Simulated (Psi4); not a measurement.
## Single-point calculation, with input and output: SnH5 (charge −2)

The run: single-point calculation of SnH5, charge −2, multiplicity 2. Method and program: TPSS/STO-3G, UKS (Psi4 1.11).

The geometry is that of the parent species in another charge or spin state. The geometry comes from this level: GFN2-xTB.

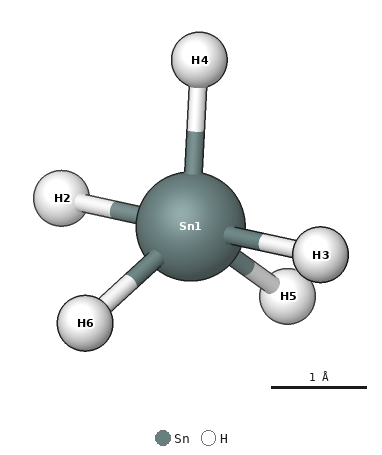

Fig. 1: The input geometry (ball-and-stick view, seen at a tilt; atoms are numbered from 1 in the order of the input). Sticks mark near contacts. Bond lengths as drawn: H–Sn 1.78 to 1.89 Å.

Input file (calc.py)
```python
import psi4

psi4.set_memory('1600 MB')
psi4.set_num_threads(1)
psi4.set_output_file('run.log', False)

m = psi4.geometry("""
-2 2
Sn     0.00085038    -0.00266451     0.00079368
H     -0.03792680    -0.01188638     3.56362663
H      0.03826695     0.02025786    -3.56785962
H      3.36896594     0.02037125     0.03564023
H     -1.70542114     2.90256264    -0.00646286
H     -1.66475423    -2.92862196    -0.02573807
units bohr
""")

psi4.set_options(dict(reference='uks', scf_type='direct'))

energy_value, wavefunction = psi4.energy("tpss/STO-3G", molecule=m, return_wfn=True)
print(f'tpss/STO-3G energy: {energy_value:.10f} Eh')
for k, v in sorted(psi4.core.scalar_variables().items()):
    print(f'{k:45s} {v:18.10f}')
```

Machine: 1 thread of AMD EPYC (Zen 5), 16 GiB of memory available, shared host.

Launched with:
```bash
python calc.py
```

What the program printed
```
h
    h
    h

    -----------------------------------------------------------------------

    Memory:     1.5 GiB
    Threads:    1
                ecpint, einsums, f̶o̶r̶t̶e̶, gauxc, gcp, g̶d̶m̶a̶, geometric, g̶p̶u̶_̶d̶f̶c̶c̶,
                i̶n̶t̶e̶g̶r̶a̶t̶o̶r̶x̶x̶, i̶p̶i̶, libefp, m̶d̶i̶, m̶p̶2̶d̶, m̶r̶c̶c̶, ooo,
                o̶p̶e̶n̶f̶e̶r̶m̶i̶o̶n̶p̶s̶i̶4̶, pcmsolver, p̶s̶i̶4̶f̶o̶c̶k̶c̶i̶, p̶s̶i̶x̶a̶s̶,
                p̶y̶e̶i̶n̶s̶u̶m̶s̶, r̶e̶s̶p̶, s̶i̶m̶i̶n̶t̶, s̶n̶s̶m̶p̶2̶,
                v̶2̶r̶d̶m̶_̶c̶a̶s̶s̶c̶f̶

   => Loading Basis Set <=

    Name: STO-3G
    Role: ORBITAL
    Keyword: BASIS

         ---------------------------------------------------------
                                   SCF
                              UKS Reference
                        1 Threads,   1525 MiB Core
         ---------------------------------------------------------

  ==> Geometry <==

    Molecular point group: c1
    Full point group: C1

    Geometry (in Bohr), charge = -2, multiplicity = 2:

       Center              X                  Y                   Z               Mass
    ------------   -----------------  -----------------  -----------------  -----------------
         SN           0.000041309417    -0.000129110260     0.000038412859   119.902201630000
         H           -0.038735870583    -0.009350980260     3.562871362859     1.007825032230
         H            0.037457879417     0.022793259740    -3.568614887141     1.007825032230
         H            3.368156869417     0.022906649740     0.034884962859     1.007825032230
         H           -1.706230210583     2.905098039740    -0.007218127141     1.007825032230
         H           -1.665563300583    -2.926086560260    -0.026493337141     1.007825032230

  Running in c1 symmetry.

  Rotational constants: A =      1.75508  B =      1.40766  C =      1.40662 [cm^-1]
  Rotational constants: A =  52616.04244  B =  42200.43641  C =  42169.39641 [MHz]
  Nuclear repulsion =   74.454838878358814

  Charge       = -2
  Multiplicity = 2
  Electrons    = 57
  Nalpha       = 29
  Nbeta        = 28

  ==> Algorithm <==

  SCF Algorithm Type is DIRECT.
  DIIS enabled.
  MOM disabled.
  Fractional occupation disabled.
  Guess Type is SAD.
  Energy threshold   = 1.00e-06
  Density threshold  = 1.00e-06
  Integral threshold = 1.00e-12

  ==> Primary Basis <==

  Basis Set: STO-3G
    Blend: STO-3G
    Number of shells: 16
    Number of basis functions: 32
    Number of Cartesian functions: 34
    Spherical Harmonics?: true
    Max angular momentum: 2

  ==> DFT Potential <==

   => LibXC <=

    Version 7.1.2

   => Composite Functional: TPSS <=

    TPSS Meta-GGA XC Functional

    Deriv               =              1
    GGA                 =           TRUE
    Meta                =           TRUE

    Exchange Hybrid     =          FALSE
    MP2 Hybrid          =          FALSE

   => Exchange Functionals <=

    1.0000   XC_MGGA_X_TPSS

   => Correlation Functionals <=

    1.0000   XC_MGGA_C_TPSS

   => LibXC Density Thresholds  <==

    XC_MGGA_C_TPSS:  1.00E-15
    XC_MGGA_X_TPSS:  1.00E-15

   => Molecular Quadrature <=

    Radial Scheme          =       TREUTLER
    Pruning Scheme         =           NONE
    Nuclear Scheme         =       TREUTLER

    Blocking Scheme        =         OCTREE
    BS radius alpha        =              1
    Pruning alpha          =              1
    Radial Points          =             75
    Spherical Points       =            302
    Total Points           =         129520
    Total Blocks           =           1044
    Max Points             =            256
    Max Functions          =             32
    Weights Tolerance      =       1.00E-15

   => Loading Basis Set <=

    Name: (STO-3G AUX)
    Role: JKFIT
    Keyword: DF_BASIS_SCF

  Starting with a DF guess...

  ==> Integral Setup <==

  DFHelper Memory: AOs need 0.003 GiB; user supplied 0.929 GiB.
  SCF_SUBTYPE=INCORE selected. In-core MEM_DF algorithm will be used.
  Using in-core AOs.

  ==> MemDFJK: Density-Fitted J/K Matrices <==

    J tasked:                   Yes
    K tasked:                    No
    wK tasked:                   No
    Memory [MiB]:               951
    Algorithm:                 Core
    Schwarz Cutoff:           1E-12
    Mask sparsity (%):       0.0000
    Fitting Condition:        1E-10

   => Auxiliary Basis Set <=

  Basis Set: (STO-3G AUX)
    Blend: DEF2-UNIVERSAL-JKFIT
    Number of shells: 76
    Number of basis functions: 308
    Number of Cartesian functions: 409
    Spherical Harmonics?: true
    Max angular momentum: 5

  Cached 100.0% of DFT collocation blocks in 0.189 [GiB].

  Minimum eigenvalue in the overlap matrix is 3.0907219363E-01.
  Reciprocal condition number of the overlap matrix is 1.6394846714E-01.
    Using symmetric orthogonalization.

  ==> Pre-Iterations <==

  SCF Guess: Superposition of Atomic Densities via on-the-fly atomic UHF (no occupation information).

   -------------------------
    Irrep   Nso     Nmo
   -------------------------
     A         32      32
   -------------------------
    Total      32      32
   -------------------------

  ==> Iterations <==

                           Total Energy        Delta E     RMS |[F,P]|

   @DF-UKS iter SAD: -6093.80006864345251   -6.09380e+03   0.00000e+00
   @DF-UKS iter   1: -6095.05705701473835   -1.25699e+00   1.34503e-02 ADIIS/DIIS
   @DF-UKS iter   2: -6095.15270408325432   -9.56471e-02   8.36770e-03 ADIIS/DIIS
   @DF-UKS iter   3: -6095.21960317742651   -6.68991e-02   3.81198e-03 ADIIS/DIIS
   @DF-UKS iter   4: -6095.23850453814975   -1.89014e-02   2.31236e-03 ADIIS/DIIS
   @DF-UKS iter   5: -6095.24647191083932   -7.96737e-03   9.40747e-04 ADIIS/DIIS
   @DF-UKS iter   6: -6095.24712034015556   -6.48429e-04   7.61794e-04 ADIIS/DIIS
   @DF-UKS iter   7: -6095.24822406998283   -1.10373e-03   8.72972e-05 DIIS
   @DF-UKS iter   8: -6095.24823463066241   -1.05607e-05   3.87412e-05 DIIS
   @DF-UKS iter   9: -6095.24823663841198   -2.00775e-06   1.79628e-05 DIIS
   @DF-UKS iter  10: -6095.24823718528751   -5.46876e-07   2.35188e-06 DIIS
   @DF-UKS iter  11: -6095.24823719428969   -9.00218e-09   7.16820e-07 DIIS

  DF guess converged.

  ==> DirectJK: Integral-Direct J/K Matrices <==

    J tasked:                  Yes
    K tasked:                   No
    wK tasked:                  No
    Integrals threads:           1
    Screening Type:           CSAM
    Screening Cutoff:        1E-12
    Incremental Fock:           No

   @UKS iter  12: -5967.20419754779414   -5.96720e+03   3.81975e-02 ADIIS/DIIS
   @UKS iter  13: -5967.22092877334944   -1.67312e-02   1.56363e-04 ADIIS/DIIS
   @UKS iter  14: -5967.22093593630416   -7.16295e-06   7.01766e-05 DIIS
   @UKS iter  15: -5967.22083059659872    1.05340e-04   2.38868e-04 ADIIS/DIIS
   @UKS iter  16: -5967.22094557470973   -1.14978e-04   2.43325e-06 DIIS
   @UKS iter  17: -5967.22094557647506   -1.76533e-09   2.18415e-06 DIIS
   @UKS iter  18: -5967.22094556691263    9.56243e-09   3.02043e-06 DIIS
   @UKS iter  19: -5967.22094558371919   -1.68066e-08   8.46488e-07 DIIS
  Energy and wave function converged.

  ==> Post-Iterations <==

   Electrons on quadrature grid:
      Nalpha   =   28.9999931903 ; deviation = -6.810e-06
      Nbeta    =   27.9999944321 ; deviation = -5.568e-06
      Ntotal   =   56.9999876224 ; deviation = -1.238e-05

   @Spin Contamination Metric:   1.242382060E-03
   @S^2 Expected:                7.500000000E-01
   @S^2 Observed:                7.512423821E-01
   @S   Expected:                5.000000000E-01
   @S   Observed:                5.000000000E-01

    Orbital Energies [Eh]
    ---------------------

    Alpha Occupied:

       1A   -1017.011231     2A   -147.522336     3A   -140.267246
       4A   -140.267238     5A   -140.266020     6A    -26.500586
       7A    -23.853687     8A    -23.853669     9A    -23.850483
      10A    -16.008898    11A    -16.008896    12A    -16.006581
      13A    -16.006571    14A    -16.005934    15A     -3.256698
      16A     -2.169415    17A     -2.169383    18A     -2.160983
      19A      0.170094    20A      0.172732    21A      0.172856
      22A      0.184355    23A      0.199631    24A      0.199649
      25A      0.315214    26A      0.315530    27A      0.331882
      28A      0.470657    29A      0.762816

    Alpha Virtual:

      30A      0.783497    31A      0.784071    32A      0.863671

    Beta Occupied:

       1A   -1017.010706     2A   -147.521976     3A   -140.266956
       4A   -140.266951     5A   -140.265716     6A    -26.500256
       7A    -23.853404     8A    -23.853380     9A    -23.850170
      10A    -16.008656    11A    -16.008654    12A    -16.006313
      13A    -16.006298    14A    -16.005663    15A     -3.255682
      16A     -2.168150    17A     -2.168107    18A     -2.159611
      19A      0.175876    20A      0.176384    21A      0.176525
      22A      0.196929    23A      0.200780    24A      0.200806
      25A      0.332900    26A      0.333449    27A      0.347953
      28A      0.497480

    Beta Virtual:

      29A      0.808705    30A      0.823689    31A      0.824552
      32A      0.900613

    Final Occupation by Irrep:
              A
    DOCC [    28 ]
    SOCC [     1 ]
    NA   [    29 ]
    NB   [    28 ]

  @UKS Final Energy: -5967.22094558371919

   => Energetics <=

    Nuclear Repulsion Energy =             74.4548388783588138
    One-Electron Energy =               -8431.9017470243925345
    Two-Electron Energy =                2554.3273188307921373
    DFT Exchange-Correlation Energy =    -164.1013562684772751
    Empirical Dispersion Energy =           0.0000000000000000
    VV10 Nonlocal Energy =                  0.0000000000000000
    Total Energy =                      -5967.2209455837191854

  UHF NO Occupations:
  HONO-2 :   27  A 1.9997601
  HONO-1 :   28  A 1.9997366
  HONO-0 :   29  A 1.0000000
  LUNO+0 :   30  A 0.0002634
  LUNO+1 :   31  A 0.0002399
  LUNO+2 :   32  A 0.0001179

Computation Completed

Properties will be evaluated at   0.000000,   0.000000,   0.000000 [a0]

Properties computed using the SCF density matrix

 Multipole Moments:

 ------------------------------------------------------------------------------------
     Multipole            Electronic (a.u.)      Nuclear  (a.u.)        Total (a.u.)
 ------------------------------------------------------------------------------------

 L = 1.  Multiply by 2.5417464519 to convert [e a0] to [Debye]
 Dipole X            :         -0.0038188           -0.0028492           -0.0066680
 Dipole Y            :         -0.0069631            0.0089049            0.0019418
 Dipole Z            :          0.0151828           -0.0026494            0.0125334
 Magnitude           :                                                    0.0143289

 ------------------------------------------------------------------------------------

	total time  =         10 seconds =       0.17 minutes
```

Key numbers

```tsv
quantity	value
outcome	converged
total energy	−5967.220946 hartree
basis functions	32
⟨S²⟩	0.751
wall time	11 s
peak memory	0.41 GiB
```

Notes

Also noted for this run: unbound anion.
